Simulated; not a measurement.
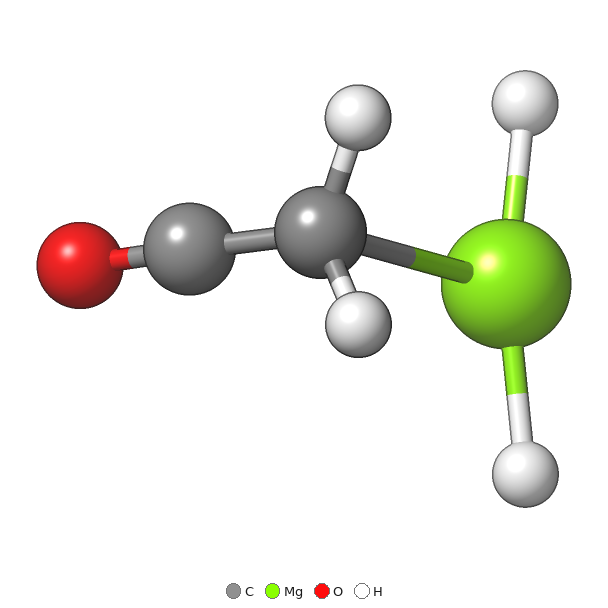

The computed structure is the end point of a PBE-D4/def2-SVP optimisation. No frequency run is at hand to confirm it as a minimum. Method: RKS PBE-D4/def2-SVP.

> What is the dipole moment?

3.21 D.

> Give the dispersion correction at this level.

−12.3 kJ/mol.

Cost: the run behind this (8 atoms in its input) needed 32 s (wall time) on 2 threads of Arm Neoverse V1. The host was shared, and the program was a development build.
